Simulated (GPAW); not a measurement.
## Core-hole calculation of the O K edge in CSO (Cm)

Aim: the near-edge shape at the O K edge of CSO (Cm), and what the core hole does to it.

Main program and level: GPAW 26.7.0; X-ray absorption from dipole matrix elements to empty bands, plane-wave PAW LDA.

## 1. The starting structure

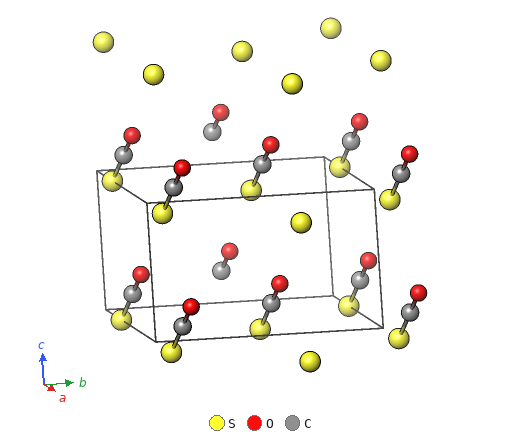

Start, viewed slightly off an axis; sulfur yellow, oxygen red, carbon grey. 2×1×2 cells are drawn. This picture shows the conventional cell, with its axes. Bonds to atoms that aren't drawn are left out. Some periodic images of atoms are drawn too.

## 2. Ground state of the crystal

The ground state comes first: it tells whether the system has a gap, which decides how the excited electron is treated.

Input file scf.py:

```python
import numpy as np
from ase import Atoms
from ase.parallel import parprint, paropen
from gpaw import GPAW, PW, FermiDirac, Mixer, MixerDif, setup_paths
from gpaw.test import gen
setup_paths.insert(0, '.')
gen('O', name='nch1s', xcname='LDA', corehole=(1, 0, 0), write_xml=True)
from gpaw.mpi import world
world.barrier()

atoms = Atoms('SOC',
    cell=[[2.600716, -3.627861, 0],
     [2.600716, 3.627861, 0],
     [-0.93099, 0, 4.141623]],
    scaled_positions=[[0.311682, 0.311682, 0.998505],
     [0.783742, 0.783742, 0.436429],
     [0.580387, 0.580387, 0.248345]],
    pbc=True)
atoms.calc = calc = GPAW(legacy_gpaw=True, mode=PW(500), xc='LDA', setups={1: 'nch1s'},
    kpts={'size': (6, 6, 6), 'gamma': True}, occupations=FermiDirac(0.05),
    charge=0, mixer=Mixer(0.1, 5, 50), maxiter=150,
    convergence={'density': 0.0001}, txt='scf.txt')
energy = atoms.get_potential_energy() + calc.get_reference_energy()
ef = calc.get_fermi_level()
out = dict(energy=energy, fermi=ef, forces=atoms.get_forces().tolist())
parprint(f'all-electron energy {energy:.4f} eV, Fermi level {ef:.4f} eV')
ev = np.array([[calc.get_eigenvalues(k, s) for k in range(len(calc.get_ibz_k_points()))] for s in range(calc.get_number_of_spins())])
out['homo'], out['lumo'], out['counts'] = ev[ev < ef].max(), ev[ev > ef].min(), sorted(set((ev < ef).sum((0, 2)).tolist()))
out['filled'] = (ev[:, 0] < ef).sum(1).tolist()
import json
with paropen('out.json', 'w') as f:
    json.dump(out, f)
```

Command:

```console
$ OMP_NUM_THREADS=1 mpirun -n 4 gpaw python scf.py
```

Numbers of over 12 decimals in the logs are rounded to 6 here.

The program printed:

```text
Input parameters:
  convergence: {density: 0.0001}
  kpts: {gamma: True,
         size: (6, 6, 6)}
  maxiter: 150
  mixer: {backend: pulay,
          beta: 0.1,
          method: separate,
          nmaxold: 5,
          weight: 50}
  mode: {ecut: 500.0,
         name: pw}
  occupations: {fixmagmom: False,
                name: fermi-dirac,
                width: 0.05}
  setups: {1: nch1s}

Initialize ...

[... PAW data sets ...]

Reference energy: -13871.294550  # eV

Spin-paired calculation

[... convergence settings ...]
Symmetries present (total): 2
  [... symmetry matrices ...]

216 k-points: 6 x 6 x 6 Monkhorst-Pack grid + [1/12,1/12,1/12]
68 k-points in the irreducible part of the Brillouin zone
       k-points in crystal coordinates                weights
   0:     0.00000000    0.00000000    0.00000000          1/216
   1:     0.00000000    0.00000000    0.16666667          2/216
   2:     0.00000000    0.00000000    0.33333333          2/216
   3:     0.00000000    0.00000000    0.50000000          1/216
   4:     0.16666667   -0.16666667    0.00000000          2/216
   5:     0.16666667   -0.16666667    0.16666667          4/216
   6:     0.16666667   -0.16666667    0.33333333          4/216
   7:     0.16666667   -0.16666667    0.50000000          2/216
   8:     0.16666667    0.00000000   -0.33333333          4/216
   9:     0.16666667    0.00000000   -0.16666667          4/216
          ...
  67:     0.50000000    0.50000000    0.50000000          1/216

Wave functions: Plane wave expansion
  Cutoff energy: 500.000 eV
  Number of coefficients (min, max): 1962, 2004
  Pulay-stress correction: 0.000000 eV/Ang^3 (de/decut=0.000000)
  Using FFTW library
  Wavefunction extrapolation:
    Improved wavefunction reuse through dual PAW basis

Occupation numbers: Fermi-Dirac:
  width: 0.0500  # eV

Eigensolver
   Davidson(niter=2)

Densities:
  Coarse grid: 24*24*24 grid
  Fine grid: 48*48*48 grid
  Total Charge: 0.000000

Density mixing:
  Method: separate
  Backend: pulay
  Linear mixing parameter: 0.1
  old densities: 5
  Width of damping distribution: 1.1
  Damping of long wavelength oscillations: 50

[... Hamiltonian set-up ...]
Number of atoms: 3
Number of atomic orbitals: 12
Number of bands in calculation: 12
Number of valence electrons: 16
Bands to converge: occupied

... initialized

Initializing position-dependent things.

Density initialized from atomic densities
Creating initial wave functions:
  12 bands from LCAO basis set

       S

              O
            C

Atomic positions and initial magnetic moments

Positions:
   0 S      0.691595   -0.000000    4.135431    ( 0.0000,  0.0000,  0.0000)
   1 O      3.670270    0.000000    1.807524    ( 0.0000,  0.0000,  0.0000)
   2 C      2.787637   -0.000000    1.028551    ( 0.0000,  0.0000,  0.0000)

Unit cell:
           periodic     x           y           z      points  spacing
  1. axis:    yes    2.600716   -3.627861    0.000000    24     0.1733
  2. axis:    yes    2.600716    3.627861    0.000000    24     0.1733
  3. axis:    yes   -0.930990    0.000000    4.141623    24     0.1726

  Lengths:   4.463754   4.463754   4.244972
  Angles:   97.341326  97.341326 108.728558

Effective grid spacing dv^(1/3) = 0.1781

iter:   1   -22.263201
iter:   2   -21.798375   -1.31  -0.97
iter:   3   -21.344233   -1.65  -1.06
iter:   4   -21.253323   -2.38  -1.26
iter:   5   -21.243360   -1.88  -1.46
iter:   6   -21.219876   -2.81  -1.75
iter:   7   -21.216662   -3.41  -2.21
iter:   8   -21.216387c  -4.39  -2.66
iter:   9   -21.216356c  -5.07  -2.89
iter:  10   -21.216348c  -5.81  -3.07
iter:  11   -21.216333c  -5.97  -3.16
iter:  12   -21.216334c  -6.46  -3.31
iter:  13   -21.216337c  -6.56  -3.43
iter:  14   -21.216336c  -6.91  -3.63
iter:  15   -21.216336c  -6.66  -3.82
iter:  16   -21.216336c  -7.86c -4.23c

Converged after 16 iterations.

Dipole moment: (-0.097217, -0.000000, -0.182094) |e|*Ang

Energy contributions relative to reference atoms: (reference = -13871.294550)

Kinetic:        +19.237616
Potential:      -22.049031
External:        +0.000000
XC:             -18.482957
Entropy (-ST):   -0.000000
Local:           +0.078037
SIC:             +0.000000
--------------------------
Free energy:    -21.216336
Extrapolated:   -21.216336

Showing only first 2 kpts
 Kpt  Band  Eigenvalues  Occupancy
  0     6     -2.72302    2.00000
  0     7     -2.60251    2.00000
  0     8      2.32701    0.00000
  0     9      2.34756    0.00000

  1     6     -2.81553    2.00000
  1     7     -2.59136    2.00000
  1     8      2.40647    0.00000
  1     9      2.42340    0.00000

Fermi level: -0.93375

Gap: 4.786 eV
Transition (v -> c):
  (s=0, k=48, n=7, [0.50, 0.00, 0.00]) -> (s=0, k=9, n=8, [0.17, 0.00, -0.17])
Direct/indirect transitions are different
Direct gap: 4.878 eV
Transition at: (s=0, k=9, n=7, [0.17, 0.00, -0.17])

Forces in eV/Ang:
  0 S     0.08827    0.00000    0.08103
  1 O    -0.86954    0.00000   -0.76160
  2 C     0.77986    0.00000    0.67878
Scalar-relativistic atomic LDA calculation for O (Oxygen, Z=8)
Core hole in 1s state (1s occupation: 2.0)
300 radial gridpoints.
|------------------------------------------------|
|------------------------------------------------|
[... the atom generator's iteration count ...]

Energy contributions:
-------------------------
Kinetic:      +74.266897
XC:            -7.772280
Potential:   -141.018865
-------------------------
Total:        -74.524248

state      eigenvalue         ekin         rmax
-----------------------------------------------
1s^2.0 :   -18.772897    28.821965        0.130
2s^2.0 :    -0.872866     3.204810        0.874
2p^4.0 :    -0.337925     2.553337        0.813
-----------------------------------------------
(units: Bohr and Hartree)

Generating PAW setup
Kinetic energy of the core from tauc = 57.689706
Cutoffs:
rc(s)=1.300
rc(p)=1.130
rc(d)=1.170
rc(vbar)=1.300
rc(comp)=1.260
rc(nct)=1.300

Kinetic energy of the core states: 57.643930
Charge: 0.0
Core electrons: 2.0
Valence electrons: 6.0
Pseudo-core charge: 0.000776
Shape function alpha=6.299
Pseudo-electron charge 5.666261
state    eigenvalue         norm
--------------------------------
2s(2) :    -0.872866     1.079797
*s    :     0.127134
2p(4) :    -0.337925     0.876472
*p    :     0.662075
*d    :     0.000000
--------------------------------

Diagonalizing with gridspacing h=0.050

state   all-electron     PAW
-------------------------------
2s:      -0.872866    -0.873954
2p:      -0.337925    -0.341740
*d:                    0.050276
*f:                    0.077289
-------------------------------
all-electron energy -13892.5109 eV, Fermi level -0.9338 eV
```

The job ended after 7.9 s (4 MPI ranks of Arm Neoverse V2, shared host; peak memory 0.18 GiB; 31 s of CPU time).

The mesh shows a gap of 4.79 eV, so the hole is first treated in a charged cell, without the excited electron.

## 3. Spectrum without a core hole, O atom 2

This cheap baseline ignores the attraction of the hole: it shows the absorber's empty states as they are in the ground state. The data set with a hole of occupation 0 only carries the core orbital.

The absorber has 1 C at 1.18 Å (terminal, site symmetry m).

Input file xas.py:

```python
import numpy as np
from ase import Atoms
from ase.parallel import parprint, paropen
from gpaw import GPAW, PW, FermiDirac, Mixer, MixerDif, setup_paths
from gpaw.test import gen
setup_paths.insert(0, '.')
gen('O', name='nch1s', xcname='LDA', corehole=(1, 0, 0), write_xml=True)
from gpaw.mpi import world
world.barrier()

atoms = Atoms('SOC',
    cell=[[2.600716, -3.627861, 0],
     [2.600716, 3.627861, 0],
     [-0.93099, 0, 4.141623]],
    scaled_positions=[[0.311682, 0.311682, 0.998505],
     [0.783742, 0.783742, 0.436429],
     [0.580387, 0.580387, 0.248345]],
    pbc=True)
atoms.calc = calc = GPAW(legacy_gpaw=True, mode=PW(500), xc='LDA', setups={1: 'nch1s'},
    kpts={'size': (6, 6, 6), 'gamma': True}, occupations=FermiDirac(0.02),
    charge=0, mixer=Mixer(0.1, 5, 50), maxiter=150,
    convergence={'density': 0.0001}, txt='scf.txt')
energy = atoms.get_potential_energy() + calc.get_reference_energy()
ef = calc.get_fermi_level()
out = dict(energy=energy, fermi=ef, forces=atoms.get_forces().tolist())
parprint(f'all-electron energy {energy:.4f} eV, Fermi level {ef:.4f} eV')
ev = np.array([[calc.get_eigenvalues(k, s) for k in range(len(calc.get_ibz_k_points()))] for s in range(calc.get_number_of_spins())])
out['homo'], out['lumo'], out['counts'] = ev[ev < ef].max(), ev[ev > ef].min(), sorted(set((ev < ef).sum((0, 2)).tolist()))
out['filled'] = (ev[:, 0] < ef).sum(1).tolist()

from ase.units import Ha
from gpaw.xas import dipole_matrix_elements
nb = int(calc.get_number_of_electrons() / 2) + 50
top, nb = nb, nb + 8 + nb // 12
nscf = calc.fixed_density(kpts={'size': (6, 6, 6), 'gamma': True}, nbands=nb,
    convergence={'bands': top, 'eigenstates': 1e-5}, maxiter=60, txt='nscf.txt')
cell = atoms.cell.array
ops = [cell.T @ U.T @ np.linalg.inv(cell.T) for U in nscf.wfs.kd.symmetry.op_scc]
filled = [8]  # bands filled in the ground state, by spin
E = np.arange(-25, 34, 0.1)
fwhm = np.interp(E, [4, 25], [0.9, 3.5])
Y, X, zero, highest = 0, 0, 1e9, 1e9
for spin in range(nscf.get_number_of_spins()):
    wfs = nscf.wfs
    A = dipole_matrix_elements(wfs.setups[1])
    eps = np.zeros((wfs.kd.nibzkpts, nb))
    d = np.zeros((3, A.shape[1], wfs.kd.nibzkpts, nb), complex)
    for kpt in wfs.kpt_u:
        if kpt.s == spin and 1 in kpt.P_ani:
            eps[kpt.k] = kpt.eps_n * Ha
            d[:, :, kpt.k] = (kpt.weight * wfs.nspins / 2) ** 0.5 * np.inner(A, kpt.P_ani[1])
    world.sum(eps)
    world.sum(d)
    T = np.einsum('amkn,bmkn->abkn', d, d.conj()).real
    T = sum(np.einsum('ai,ijkn,bj->abkn', R, T, R) for R in ops) / len(ops)
    empty = np.ones_like(eps, bool) & (np.arange(nb) >= filled[spin])
    zero, highest = min(zero, eps[empty].min()), min(highest, eps[:, top - 1].min())
    lines = [(eps, T, empty)] if spin == 0 else lines + [(eps, T, empty)]
for eps, T, empty in lines:
    f = np.einsum('aakn->akn', T).reshape(3, -1)
    x = eps.ravel() - zero
    w = np.interp(x, E, fwhm) / 2.35482
    g = np.exp(-0.5 * ((E[:, None] - x) / w) ** 2) / (w * (2 * np.pi) ** 0.5)
    Y = Y + (f * empty.ravel()) @ g.T
    X = X + (f * ~empty.ravel()) @ g.T
out.update(E=E.round(2).tolist(), xas=Y.tolist(), xes=X.tolist(), zero=zero, valid=highest - zero, nk=len(eps), nb=nb)
for i in range(0, len(E), 10):
    parprint(f'{E[i]:7.2f}', *(f'{v:10.3e}' for v in Y[:, i]))
import json
with paropen('out.json', 'w') as f:
    json.dump(out, f)
```

Command:

```console
$ OMP_NUM_THREADS=1 mpirun -n 4 gpaw python xas.py
```

The program printed:

```text
Input parameters:
  convergence: {density: 0.0001}
  kpts: {gamma: True,
         size: (6, 6, 6)}
  maxiter: 150
  mixer: {backend: pulay,
          beta: 0.1,
          method: separate,
          nmaxold: 5,
          weight: 50}
  mode: {ecut: 500.0,
         name: pw}
  occupations: {fixmagmom: False,
                name: fermi-dirac,
                width: 0.02}
  setups: {1: nch1s}

Initialize ...

[...]
*p    :     0.662075
*d    :     0.000000
--------------------------------

Diagonalizing with gridspacing h=0.050

state   all-electron     PAW
-------------------------------
2s:      -0.872866    -0.873954
2p:      -0.337925    -0.341740
*d:                    0.050276
*f:                    0.077289
-------------------------------
all-electron energy -13892.5109 eV, Fermi level -0.9338 eV
[...]
32.00  7.681e-05  5.644e-05  7.014e-05
  33.00  6.560e-05  5.903e-05  6.477e-05
[key lines of the parts left out:]
Converged after 16 iterations.
Dipole moment: (-0.097217, -0.000000, -0.182094) |e|*Ang
Free energy:    -21.216336
Fermi level: -0.93375
```

Wall time 31 s (4 MPI ranks); peak memory 0.29 GiB; 2.1 min of CPU time.

The O K spectrum, O atom 2, no core hole (energy from the lowest empty level; intensity scaled to a mean of 1 over the first 20 eV; polarised curves are means over the symmetry-equivalent atoms):

```
E (eV)  isotropic  ε ∥ x  ε ∥ y  ε ∥ z
  -2.0       0.00   0.00   0.00   0.00
  -0.5       0.78   0.55   1.10   0.70
   1.0       2.62   1.83   3.73   2.31
   2.5       0.51   0.79   0.15   0.59
   4.0       0.66   0.61   0.70   0.68
   5.5       0.65   0.78   0.40   0.76
   7.0       0.42   0.51   0.34   0.43
   8.5       0.71   0.85   0.58   0.69
  10.0       0.78   0.92   0.67   0.77
  11.5       1.02   0.98   1.03   1.05
  13.0       1.03   0.99   0.91   1.18
  14.5       0.91   1.08   0.72   0.93
  16.0       0.90   1.16   0.59   0.96
  17.5       0.82   0.97   0.61   0.87
  19.0       0.83   0.94   0.60   0.94
  20.5       0.84   0.95   0.63   0.93
  22.0       0.81   0.93   0.66   0.83
  23.5       0.74   0.83   0.67   0.73
  25.0       0.73   0.77   0.68   0.73
  26.5       0.80   0.84   0.71   0.85
  28.0       0.87   1.01   0.65   0.96
  29.5       0.87   1.10   0.57   0.93
  31.0       0.79   0.98   0.58   0.83
```

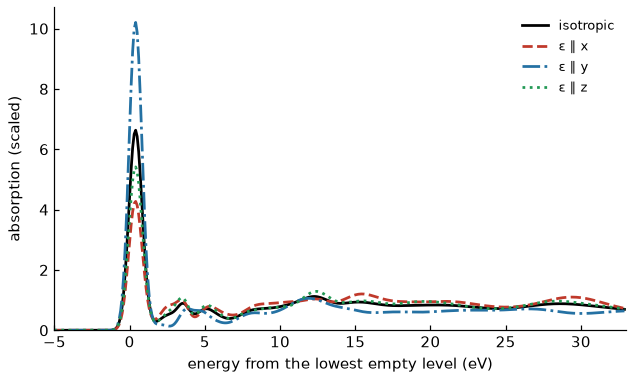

The O K edge, O atom 2, no core hole: main maxima at 0.4, 3.5 and 12.3 eV.

Main maxima below 24 eV (height): 0.4 eV (6.63), 3.5 eV (0.89), 5.1 eV (0.71) and 12.3 eV (1.12). A K edge sees empty p states on the absorber.

The same matrix elements for filled bands give the O K emission of O atom 2 (ground-state approximation; energy from the lowest empty level, largest value 1):

```
E (eV)  emission
 -24.0      0.00
 -22.5      0.00
 -21.0      0.00
 -19.5      0.00
 -18.0      0.00
 -16.5      0.00
 -15.0      0.00
 -13.5      0.00
 -12.0      0.02
 -10.5      0.22
  -9.0      0.99
  -7.5      0.00
  -6.0      0.02
  -4.5      0.19
  -3.0      0.00
  -1.5      0.00
   0.0      0.00
   1.5      0.00
   3.0      0.00
```

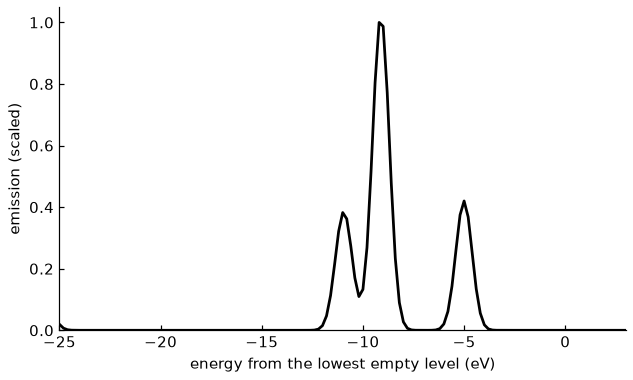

X-ray emission from the filled bands.

Emission maxima: -11.0 eV (0.38), -9.2 eV (1.00) and -5.0 eV (0.42).

## 4. Reference energy of the supercell

The photon energy needs a difference of total energies, so the cell and mesh of the coming hole run are first run without a hole.

Edit scf.py of step 2 so:

```diff
@@ -10,12 +10,21 @@
 
-atoms = Atoms('SOC',
-    cell=[[2.600716, -3.627861, 0],
-     [2.600716, 3.627861, 0],
-     [-0.93099, 0, 4.141623]],
-    scaled_positions=[[0.311682, 0.311682, 0.998505],
-     [0.783742, 0.783742, 0.436429],
-     [0.580387, 0.580387, 0.248345]],
+atoms = Atoms('S4O4C4',
+    cell=[[3.531706, 3.627861, -4.141623],
+     [3.531706, -3.627861, -4.141623],
+     [-6.871158, 3.627861, -4.141623]],
+    scaled_positions=[[0.90621475, 0.5007475, 0.59453275],
+     [0.15621475, 0.0007475, 0.84453275],
+     [0.40621475, 0.5007475, 0.09453275],
+     [0.65621475, 0.0007475, 0.34453275],
+     [0.28276375, 0.7817855, 0.49902175],
+     [0.53276375, 0.2817855, 0.74902175],
+     [0.78276375, 0.7817855, 0.99902175],
+     [0.03276375, 0.2817855, 0.24902175],
+     [0.22810725, 0.8758275, 0.64772025],
+     [0.47810725, 0.3758275, 0.89772025],
+     [0.72810725, 0.8758275, 0.14772025],
+     [0.97810725, 0.3758275, 0.39772025]],
     pbc=True)
-atoms.calc = calc = GPAW(legacy_gpaw=True, mode=PW(500), xc='LDA', setups={1: 'nch1s'},
-    kpts={'size': (6, 6, 6), 'gamma': True}, occupations=FermiDirac(0.05),
+atoms.calc = calc = GPAW(legacy_gpaw=True, mode=PW(500), xc='LDA', setups={4: 'nch1s'},
+    kpts={'size': (4, 4, 4), 'gamma': True}, occupations=FermiDirac(0.02),
     charge=0, mixer=Mixer(0.1, 5, 50), maxiter=150,
```

Command:

```console
$ OMP_NUM_THREADS=1 mpirun -n 4 gpaw python scf.py
```

The program printed:

```text
Input parameters:
  convergence: {density: 0.0001}
  kpts: {gamma: True,
         size: (4, 4, 4)}
  maxiter: 150
  mixer: {backend: pulay,
          beta: 0.1,
          method: separate,
          nmaxold: 5,
          weight: 50}
  mode: {ecut: 500.0,
         name: pw}
  occupations: {fixmagmom: False,
                name: fermi-dirac,
                width: 0.02}
  setups: {4: nch1s}

Initialize ...

[...]
warnings.warn(
<dir> UserWarning: Using symmetrized grid: (48,48,48).

  warnings.warn('Using symmetrized grid: ({},{},{}).\n'.format(*N_c))
<dir> UserWarning: Using symmetrized grid: (48,48,48).

  warnings.warn('Using symmetrized grid: ({},{},{}).\n'.format(*N_c))
<dir> UserWarning: Using symmetrized grid: (48,48,48).

  warnings.warn('Using symmetrized grid: ({},{},{}).\n'.format(*N_c))
all-electron energy -55570.0444 eV, Fermi level -0.9333 eV
[key lines of the parts left out:]
Converged after 18 iterations.
Dipole moment: (5.871548, -2.159658, -3.096623) |e|*Ang
Free energy:    -84.866186
Fermi level: -0.93333
```

It took 86 s on 4 MPI ranks; peak memory 0.38 GiB; 5.7 min of CPU time.

Reference energy: -55570.044 eV with the cores included.

[end of part 1 of 3]

[Banner, clock and machine lines of the logs are left out without a mark of their own.]

[Logs are printed without paths, hosts, clocks, repeated set-up lines and the standing remarks that a program may print on its own settings, such as how far it seeks lower states.]

[Hosts, paths, dates, database ids (printed as entryN), source tags and the programs' standing remarks are cut or masked in the printed files.]

[Lists of maxima count a maximum above −3 eV only where it reaches 4 % of the highest in the window and stands out from its surroundings by 2 % of it (1.5 % where it reaches 55 %); shoulders and weaker maxima are passed over, and of the rest the first, up to two pre-edge ones and the few strongest are named.]
